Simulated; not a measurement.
# Na started in the widest void in zincblende BeSe, 65 atoms, charge +1

Aim: the barrier for an atom's jump, from a relaxed start and a climbing-image band; single points by other levels frame it (PBEsol and HSE06).

Program: an electronic-structure code, PAW, plane waves. These are calculated values, not measurements.

## 1. The starting cell

65 atoms (32 Be, 32 Se, 1 Na); a = 10.258 Å, b = 10.258 Å, c = 10.258 Å, α = 90.00°, β = 90.00°, γ = 90.00°. All atoms were shaken off their sites by about 0.02 Å along each axis. Defect site 1: (0.375, 0.375, 0.375).

Plan of the steps: (2) PBEsol relaxation at the single k point (¼, ¼, ¼), on 1 × NVIDIA GB300 Max-Q with 8 threads of Arm Neoverse-V2; (3) HSE06 single point at the single k point (¼, ¼, ¼), on 1 × NVIDIA GB300 Max-Q with 8 threads of Arm Neoverse-V2; (4) PBEsol band at the single k point (¼, ¼, ¼), on 1 × NVIDIA GB300 Max-Q with 8 threads of Arm Neoverse-V2; (5) HSE06 single point at the single k point (¼, ¼, ¼), on 1 × NVIDIA GB300 Max-Q with 8 threads of Arm Neoverse-V2.

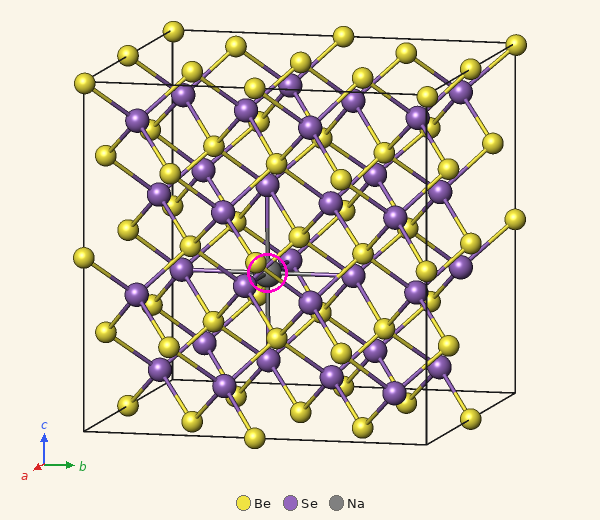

The starting cell, seen slightly off an axis (beryllium yellow, selenium purple, sodium grey). Rings mark the defect. Atoms on faces are repeated.

## 2. PBEsol relaxation in the fixed cell

in.yaml

```yaml
crystal:
  lattice:
    - [10.257643, 0.000000, 0.000000]
    - [0.000000, 10.257643, 0.000000]
    - [0.000000, 0.000000, 10.257643]
  atoms:
    - { symbol: Be, position: [0.001042, 0.003024, 0.994847] }
    - { symbol: Be, position: [0.998744, 0.999728, 0.495963] }
    - { symbol: Be, position: [0.000722, 0.499077, 0.999588] }
    - { symbol: Be, position: [0.998298, 0.501689, 0.501273] }
    - { symbol: Be, position: [0.497499, 0.998913, 0.999273] }
    - { symbol: Be, position: [0.497591, 0.999321, 0.501057] }
    - { symbol: Be, position: [0.499438, 0.503247, 0.999704] }
    - { symbol: Be, position: [0.495917, 0.498101, 0.499530] }
    - { symbol: Be, position: [0.249199, 0.249604, 0.998475] }
    - { symbol: Be, position: [0.248175, 0.248834, 0.496756] }
    - { symbol: Be, position: [0.253054, 0.747611, 0.999219] }
    - { symbol: Be, position: [0.251510, 0.751204, 0.498351] }
    - { symbol: Be, position: [0.747862, 0.251007, 0.000328] }
    - { symbol: Be, position: [0.748861, 0.246069, 0.501721] }
    - { symbol: Be, position: [0.748031, 0.748413, 0.001678] }
    - { symbol: Be, position: [0.748359, 0.749578, 0.499373] }
    - { symbol: Be, position: [0.249199, 0.004516, 0.250317] }
    - { symbol: Be, position: [0.251352, 0.999931, 0.750552] }
    - { symbol: Be, position: [0.254654, 0.498877, 0.248456] }
    - { symbol: Be, position: [0.248773, 0.499940, 0.746454] }
    - { symbol: Be, position: [0.750063, 0.999879, 0.246160] }
    - { symbol: Be, position: [0.750271, 0.999482, 0.751217] }
    - { symbol: Be, position: [0.748481, 0.498336, 0.247708] }
    - { symbol: Be, position: [0.752969, 0.498502, 0.747409] }
    - { symbol: Be, position: [0.000404, 0.248641, 0.250237] }
    - { symbol: Be, position: [0.999441, 0.252102, 0.746149] }
    - { symbol: Be, position: [0.999321, 0.751360, 0.251591] }
    - { symbol: Be, position: [0.000510, 0.751006, 0.748423] }
    - { symbol: Be, position: [0.500692, 0.249167, 0.249492] }
    - { symbol: Be, position: [0.504184, 0.251464, 0.751299] }
    - { symbol: Be, position: [0.503504, 0.748818, 0.248420] }
    - { symbol: Be, position: [0.500707, 0.747715, 0.751276] }
    - { symbol: Se, position: [0.121971, 0.124929, 0.127258] }
    - { symbol: Se, position: [0.127872, 0.123200, 0.622282] }
    - { symbol: Se, position: [0.127504, 0.624433, 0.125094] }
    - { symbol: Se, position: [0.124573, 0.623189, 0.627867] }
    - { symbol: Se, position: [0.625375, 0.125110, 0.125619] }
    - { symbol: Se, position: [0.622378, 0.121365, 0.625777] }
    - { symbol: Se, position: [0.627013, 0.626899, 0.123777] }
    - { symbol: Se, position: [0.629693, 0.624787, 0.621042] }
    - { symbol: Se, position: [0.376259, 0.377381, 0.125862] }
    - { symbol: Se, position: [0.371958, 0.373212, 0.625488] }
    - { symbol: Se, position: [0.373752, 0.875875, 0.124604] }
    - { symbol: Se, position: [0.375473, 0.878450, 0.625478] }
    - { symbol: Se, position: [0.873828, 0.377535, 0.125578] }
    - { symbol: Se, position: [0.873842, 0.373948, 0.621907] }
    - { symbol: Se, position: [0.874557, 0.874121, 0.124127] }
    - { symbol: Se, position: [0.877104, 0.877163, 0.626558] }
    - { symbol: Se, position: [0.379974, 0.125231, 0.375422] }
    - { symbol: Se, position: [0.370080, 0.127122, 0.872713] }
    - { symbol: Se, position: [0.374953, 0.624916, 0.376173] }
    - { symbol: Se, position: [0.373029, 0.624047, 0.876323] }
    - { symbol: Se, position: [0.875619, 0.122130, 0.376973] }
    - { symbol: Se, position: [0.876876, 0.124224, 0.874618] }
    - { symbol: Se, position: [0.877053, 0.629599, 0.374011] }
    - { symbol: Se, position: [0.871289, 0.627335, 0.873126] }
    - { symbol: Se, position: [0.125304, 0.376130, 0.373529] }
    - { symbol: Se, position: [0.125256, 0.375989, 0.873766] }
    - { symbol: Se, position: [0.127990, 0.874460, 0.373569] }
    - { symbol: Se, position: [0.126130, 0.873798, 0.873694] }
    - { symbol: Se, position: [0.627326, 0.373879, 0.375349] }
    - { symbol: Se, position: [0.622711, 0.375828, 0.876144] }
    - { symbol: Se, position: [0.626154, 0.873506, 0.375497] }
    - { symbol: Se, position: [0.625034, 0.877201, 0.874315] }
    - { symbol: Na, position: [0.370980, 0.373316, 0.374465] }
  symmetry: { detect: false }
kpoints:
  mp_grid: { grid: [1, 1, 1], shift: [0.25, 0.25, 0.25] }
hamiltonian:
  xc: pbesol
total_charge: 1
scf:
  occupations: { method: fermi_dirac, width: 0.01 }
relax:
  f_tol: 0.03
  max_steps: 80
  escape_saddle: false
  adjacent_minimum: "off"
output:
  forces: true
  eigenvalues: true
  populations: true
  charged_corrections: { epsilon: 7 }
```

The run is started by

```sh
> dft run in.yaml --threads 8 --pin off --max-ram 118750MiB --runs-dir r --events-out ev --progress --plain --backend cuda --devices 0,
```

From the report of the run (the log itself wasn't saved):

```csv
item,value
plane waves,21079
k points,1
bands,357
electrons,584
SCF iterations of the last step,5
free energy (eV),-178000.0421
E at zero smearing (eV),-178000.0421
Fermi energy (eV),8.537
largest force (eV/Å),0.028 on atom 40
monopole term (eV),0.284
```

Wall time 6.7 s (1 × NVIDIA GB300 Max-Q with 8 threads of Arm Neoverse-V2, shared host); peak host memory 2 GiB.

Recorded steps of the relaxation:

```csv
accepted step,energy change (eV),largest force component (eV/Å),SCF cycles
1,0.000,1.548,6
2,-1.098,0.668,4
3,-1.283,0.056,4
4,-1.284,0.021,5
```

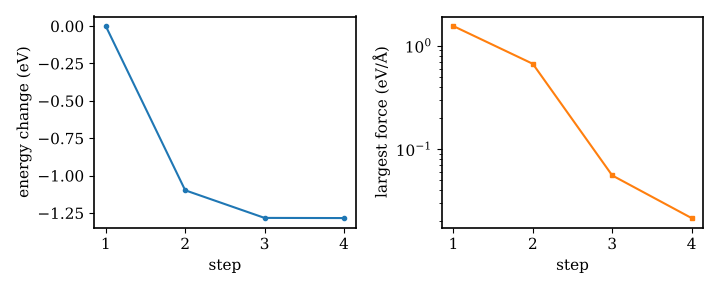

Energy and largest force component along the relaxation.

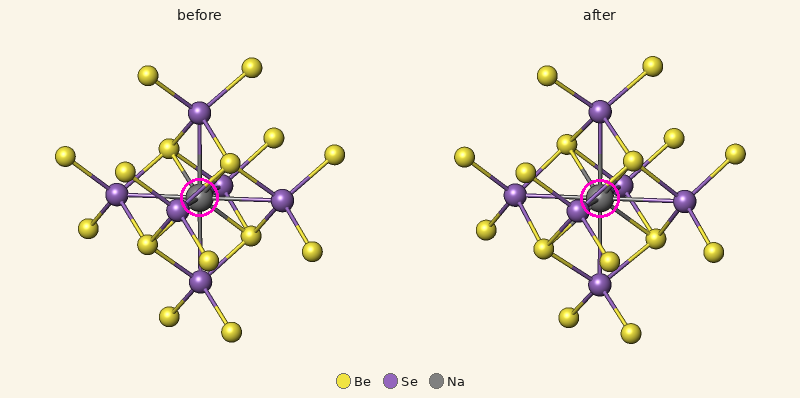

The atoms within about 4 Å of the defect, before and after. The placed atom is ringed.

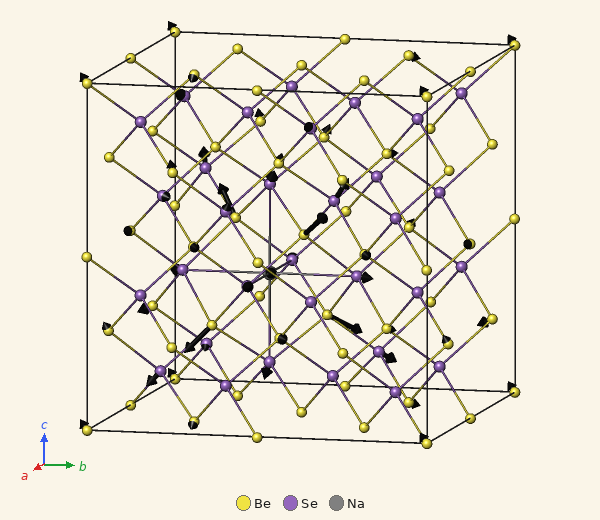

The relaxed cell; black arrows show the larger shifts of the atoms, drawn 7 times longer.

Distances from the placed atom Na65:

```csv
atom,before (Å),after (Å),own shift (Å)
Be19,2.180,2.402,0.210
Be29,2.244,2.403,0.173
Be10,2.189,2.403,0.180
Be8,2.220,2.406,0.231
Se61,2.630,2.630,0.052
Se42,2.575,2.631,0.075
Se51,2.581,2.631,0.072
Se49,2.546,2.634,0.088
```

Spacing of the frontier levels at the single k point (¼, ¼, ¼): 3.25 eV (6.913 to 10.164 eV).

## 3. HSE06 on the final geometry

in.yaml

```yaml
crystal:
  lattice:
    - [10.257643, 0.000000, 0.000000]
    - [0.000000, 10.257643, 0.000000]
    - [0.000000, 0.000000, 10.257643]
  atoms:
    - { symbol: Be, position: [0.999320, 0.999389, 0.998764] }
    - { symbol: Be, position: [0.997938, 0.997941, 0.498430] }
    - { symbol: Be, position: [0.997939, 0.499099, 0.997354] }
    - { symbol: Be, position: [0.997639, 0.501687, 0.501103] }
    - { symbol: Be, position: [0.499014, 0.997971, 0.997276] }
    - { symbol: Be, position: [0.501641, 0.997617, 0.500971] }
    - { symbol: Be, position: [0.501694, 0.501747, 0.997071] }
    - { symbol: Be, position: [0.510948, 0.510986, 0.510184] }
    - { symbol: Be, position: [0.247392, 0.247438, 0.996713] }
    - { symbol: Be, position: [0.239530, 0.239627, 0.508964] }
    - { symbol: Be, position: [0.250279, 0.751636, 0.997386] }
    - { symbol: Be, position: [0.247870, 0.752239, 0.501330] }
    - { symbol: Be, position: [0.751605, 0.250321, 0.997293] }
    - { symbol: Be, position: [0.752259, 0.247975, 0.501220] }
    - { symbol: Be, position: [0.749820, 0.749947, 0.999069] }
    - { symbol: Be, position: [0.751932, 0.751951, 0.498627] }
    - { symbol: Be, position: [0.247458, 0.997317, 0.246852] }
    - { symbol: Be, position: [0.250251, 0.998033, 0.750974] }
    - { symbol: Be, position: [0.239769, 0.509385, 0.239166] }
    - { symbol: Be, position: [0.247864, 0.501954, 0.751699] }
    - { symbol: Be, position: [0.751597, 0.997925, 0.249697] }
    - { symbol: Be, position: [0.749764, 0.999813, 0.749223] }
    - { symbol: Be, position: [0.752344, 0.501967, 0.247261] }
    - { symbol: Be, position: [0.751873, 0.499284, 0.751313] }
    - { symbol: Be, position: [0.997206, 0.247492, 0.246920] }
    - { symbol: Be, position: [0.997947, 0.250398, 0.751020] }
    - { symbol: Be, position: [0.998026, 0.751602, 0.249689] }
    - { symbol: Be, position: [0.999594, 0.749960, 0.749300] }
    - { symbol: Be, position: [0.509677, 0.239642, 0.238888] }
    - { symbol: Be, position: [0.501710, 0.248083, 0.751635] }
    - { symbol: Be, position: [0.501816, 0.752289, 0.247285] }
    - { symbol: Be, position: [0.499157, 0.751950, 0.751283] }
    - { symbol: Se, position: [0.124616, 0.124546, 0.124156] }
    - { symbol: Se, position: [0.120195, 0.120128, 0.629666] }
    - { symbol: Se, position: [0.120385, 0.629955, 0.119805] }
    - { symbol: Se, position: [0.125043, 0.625394, 0.624974] }
    - { symbol: Se, position: [0.630275, 0.120046, 0.119622] }
    - { symbol: Se, position: [0.625361, 0.125109, 0.624851] }
    - { symbol: Se, position: [0.625473, 0.625367, 0.124572] }
    - { symbol: Se, position: [0.631027, 0.630932, 0.630475] }
    - { symbol: Se, position: [0.374911, 0.374510, 0.118051] }
    - { symbol: Se, position: [0.375499, 0.375684, 0.631362] }
    - { symbol: Se, position: [0.375268, 0.875094, 0.123832] }
    - { symbol: Se, position: [0.375351, 0.875325, 0.625560] }
    - { symbol: Se, position: [0.875211, 0.375122, 0.123826] }
    - { symbol: Se, position: [0.875416, 0.375254, 0.625595] }
    - { symbol: Se, position: [0.875199, 0.875007, 0.124342] }
    - { symbol: Se, position: [0.875346, 0.875332, 0.625175] }
    - { symbol: Se, position: [0.374726, 0.118527, 0.374110] }
    - { symbol: Se, position: [0.375241, 0.124309, 0.874621] }
    - { symbol: Se, position: [0.375719, 0.631836, 0.375168] }
    - { symbol: Se, position: [0.375363, 0.626045, 0.874899] }
    - { symbol: Se, position: [0.875192, 0.124245, 0.374723] }
    - { symbol: Se, position: [0.875173, 0.124776, 0.874597] }
    - { symbol: Se, position: [0.875504, 0.626029, 0.374826] }
    - { symbol: Se, position: [0.875379, 0.625618, 0.874883] }
    - { symbol: Se, position: [0.118642, 0.374591, 0.374274] }
    - { symbol: Se, position: [0.124416, 0.375155, 0.874676] }
    - { symbol: Se, position: [0.124450, 0.875048, 0.374721] }
    - { symbol: Se, position: [0.124887, 0.875082, 0.874643] }
    - { symbol: Se, position: [0.632029, 0.375609, 0.374974] }
    - { symbol: Se, position: [0.626111, 0.375262, 0.874866] }
    - { symbol: Se, position: [0.626150, 0.875250, 0.374781] }
    - { symbol: Se, position: [0.625716, 0.875295, 0.874813] }
    - { symbol: Na, position: [0.375590, 0.375320, 0.374901] }
  symmetry: { detect: false }
kpoints:
  mp_grid: { grid: [1, 1, 1], shift: [0.25, 0.25, 0.25] }
hamiltonian:
  xc: hse06
total_charge: 1
scf:
  occupations: { method: fermi_dirac, width: 0.01 }
output:
  forces: true
  eigenvalues: true
  populations: true
  charged_corrections: { epsilon: 7 }
  eigenstates: { kpoints: [[0.25, 0.25, 0.25]], e_range: [-6.0, 6.0], localisation: true }
```

The run is started by

```sh
> dft run in.yaml --threads 8 --pin off --max-ram 118750MiB --runs-dir r --events-out ev --progress --plain --backend cuda --devices 0,
```

Only the run's report was kept, not its log:

```csv
item,value
plane waves,21079
k points,1
bands,357
electrons,584
SCF iterations,18
outer exchange loops,2
free energy (eV),-179580.7889
E at zero smearing (eV),-179580.7889
Fermi energy (eV),8.536
largest force (eV/Å),0.094 on atom 40
monopole term (eV),0.284
```

Wall time 29 s (1 × NVIDIA GB300 Max-Q with 8 threads of Arm Neoverse-V2, shared host); peak host memory 3.9 GiB.

At the single k point (¼, ¼, ¼) the filled levels end at 6.402 eV and the empty ones begin at 10.674 eV, a spacing of 4.27 eV.

Frontier states and how far they spread:

```csv
level (eV),spin,filling,atoms sharing it,main element,its share,largest atom
-0.51,both,2.00,46.9,Se,0.72,–
-0.51,both,2.00,46.1,Se,0.72,–
-0.48,both,2.00,46.1,Se,0.72,–
-0.01,both,2.00,50.9,Se,0.75,–
0.00,both,2.00,50.8,Se,0.75,–
4.27,both,0.00,57.6,Be,0.63,–
4.27,both,0.00,57.6,Be,0.63,–
4.38,both,0.00,59.0,Be,0.61,–
```

The largest force by HSE06 is only 0.09 eV/Å (on Se40), so the positions lie close to this level's own in this cell.

## 4. The band

Changes to in.yaml since step 3:

```diff
@@ -75,3 +75,3 @@
 hamiltonian:
-  xc: hse06
+  xc: pbesol
 total_charge: 1
@@ -79,7 +79,72 @@
   occupations: { method: fermi_dirac, width: 0.01 }
-output:
-  forces: true
-  eigenvalues: true
-  populations: true
-  charged_corrections: { epsilon: 7 }
-  eigenstates: { kpoints: [[0.25, 0.25, 0.25]], e_range: [-6.0, 6.0], localisation: true }
+neb:
+  images: 5
+  f_tol: 0.06
+  max_iterations: 90
+  relax_end_points: true
+  final_atoms:
+    - { symbol: Be, position: [0.999320, 0.999389, 0.998764] }
+    - { symbol: Be, position: [0.997938, 0.997941, 0.498430] }
+    - { symbol: Be, position: [0.997939, 0.499099, 0.997354] }
+    - { symbol: Be, position: [0.997639, 0.501687, 0.501103] }
+    - { symbol: Be, position: [0.499014, 0.997971, 0.997276] }
+    - { symbol: Be, position: [0.501641, 0.997617, 0.500971] }
+    - { symbol: Be, position: [0.501694, 0.501747, 0.997071] }
+    - { symbol: Be, position: [0.510948, 0.510986, 0.510184] }
+    - { symbol: Be, position: [0.247392, 0.247438, 0.996713] }
+    - { symbol: Be, position: [0.239530, 0.239627, 0.508964] }
+    - { symbol: Be, position: [0.250279, 0.751636, 0.997386] }
+    - { symbol: Be, position: [0.247870, 0.752239, 0.501330] }
+    - { symbol: Be, position: [0.751605, 0.250321, 0.997293] }
+    - { symbol: Be, position: [0.752259, 0.247975, 0.501220] }
+    - { symbol: Be, position: [0.749820, 0.749947, 0.999069] }
+    - { symbol: Be, position: [0.751932, 0.751951, 0.498627] }
+    - { symbol: Be, position: [0.247458, 0.997317, 0.246852] }
+    - { symbol: Be, position: [0.250251, 0.998033, 0.750974] }
+    - { symbol: Be, position: [0.239769, 0.509385, 0.239166] }
+    - { symbol: Be, position: [0.247864, 0.501954, 0.751699] }
+    - { symbol: Be, position: [0.751597, 0.997925, 0.249697] }
+    - { symbol: Be, position: [0.749764, 0.999813, 0.749223] }
+    - { symbol: Be, position: [0.752344, 0.501967, 0.247261] }
+    - { symbol: Be, position: [0.751873, 0.499284, 0.751313] }
+    - { symbol: Be, position: [0.997206, 0.247492, 0.246920] }
+    - { symbol: Be, position: [0.997947, 0.250398, 0.751020] }
+    - { symbol: Be, position: [0.998026, 0.751602, 0.249689] }
+    - { symbol: Be, position: [0.999594, 0.749960, 0.749300] }
+    - { symbol: Be, position: [0.509677, 0.239642, 0.238888] }
+    - { symbol: Be, position: [0.501710, 0.248083, 0.751635] }
+    - { symbol: Be, position: [0.501816, 0.752289, 0.247285] }
+    - { symbol: Be, position: [0.499157, 0.751950, 0.751283] }
+    - { symbol: Se, position: [0.124616, 0.124546, 0.124156] }
+    - { symbol: Se, position: [0.120195, 0.120128, 0.629666] }
+    - { symbol: Se, position: [0.120385, 0.629955, 0.119805] }
+    - { symbol: Se, position: [0.125043, 0.625394, 0.624974] }
+    - { symbol: Se, position: [0.630275, 0.120046, 0.119622] }
+    - { symbol: Se, position: [0.625361, 0.125109, 0.624851] }
+    - { symbol: Se, position: [0.625473, 0.625367, 0.124572] }
+    - { symbol: Se, position: [0.631027, 0.630932, 0.630475] }
+    - { symbol: Se, position: [0.374911, 0.374510, 0.118051] }
+    - { symbol: Se, position: [0.375499, 0.375684, 0.631362] }
+    - { symbol: Se, position: [0.375268, 0.875094, 0.123832] }
+    - { symbol: Se, position: [0.375351, 0.875325, 0.625560] }
+    - { symbol: Se, position: [0.875211, 0.375122, 0.123826] }
+    - { symbol: Se, position: [0.875416, 0.375254, 0.625595] }
+    - { symbol: Se, position: [0.875199, 0.875007, 0.124342] }
+    - { symbol: Se, position: [0.875346, 0.875332, 0.625175] }
+    - { symbol: Se, position: [0.374726, 0.118527, 0.374110] }
+    - { symbol: Se, position: [0.375241, 0.124309, 0.874621] }
+    - { symbol: Se, position: [0.375719, 0.631836, 0.375168] }
+    - { symbol: Se, position: [0.375363, 0.626045, 0.874899] }
+    - { symbol: Se, position: [0.875192, 0.124245, 0.374723] }
+    - { symbol: Se, position: [0.875173, 0.124776, 0.874597] }
+    - { symbol: Se, position: [0.875504, 0.626029, 0.374826] }
+    - { symbol: Se, position: [0.875379, 0.625618, 0.874883] }
+    - { symbol: Se, position: [0.118642, 0.374591, 0.374274] }
+    - { symbol: Se, position: [0.124416, 0.375155, 0.874676] }
+    - { symbol: Se, position: [0.124450, 0.875048, 0.374721] }
+    - { symbol: Se, position: [0.124887, 0.875082, 0.874643] }
+    - { symbol: Se, position: [0.632029, 0.375609, 0.374974] }
+    - { symbol: Se, position: [0.626111, 0.375262, 0.874866] }
+    - { symbol: Se, position: [0.626150, 0.875250, 0.374781] }
+    - { symbol: Se, position: [0.625716, 0.875295, 0.874813] }
+    - { symbol: Na, position: [0.250590, 0.250320, 0.249901] }
```

The run is started by

```sh
> dft run in.yaml --threads 8 --pin off --max-ram 118750MiB --runs-dir r --events-out ev --progress --plain --backend cuda --devices 0,
```

From the report of the run (the log itself wasn't saved):

```csv
item,value
plane waves,21079
k points,1
bands,357
electrons,584
SCF iterations of the last step,5
free energy (eV),-177998.6798
E at zero smearing (eV),-177998.6798
Fermi energy (eV),8.520
largest force (eV/Å),0.009 on atom 9
```

Wall time 32 s (1 × NVIDIA GB300 Max-Q with 8 threads of Arm Neoverse-V2, shared host); peak host memory 2.7 GiB.

Images of the final band:

```csv
image,path (Å),energy (eV),Na65: x,y,z (Å)
0,0.00,0.000,3.851,3.849,3.845
1,0.49,0.285,3.655,3.655,3.649
2,0.99,0.992,3.393,3.393,3.388
3,1.48,1.363,3.116,3.115,3.110
4,1.87,1.168,2.897,2.897,2.891
5,2.26,0.851,2.701,2.701,2.695
6,2.66,0.731,2.562,2.561,2.556
```

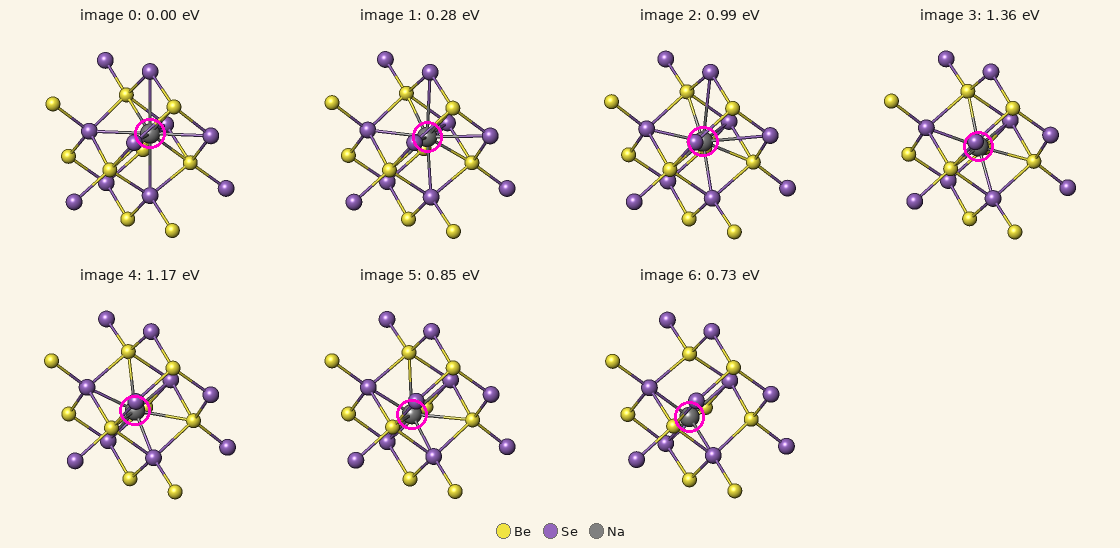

The atoms about the path in each image; Na65 is ringed.

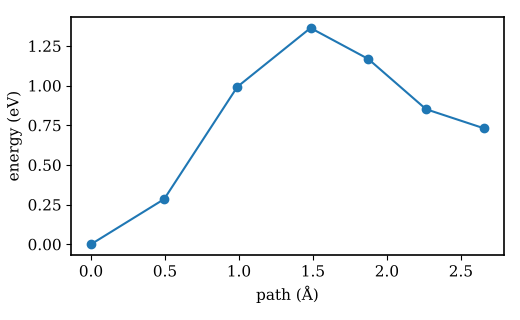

Energy along the path.

At the highest image the nearest atoms to Na65 are Se57 at 2.37 Å, Se41 at 2.37 Å, Se49 at 2.37 Å, Be19 at 2.40 Å, Be10 at 2.40 Å.

The barrier read from these images is 1.36 eV, at the single k point (¼, ¼, ¼) in a cell of 65 atoms.

(Part 1 of 2 ends here.)
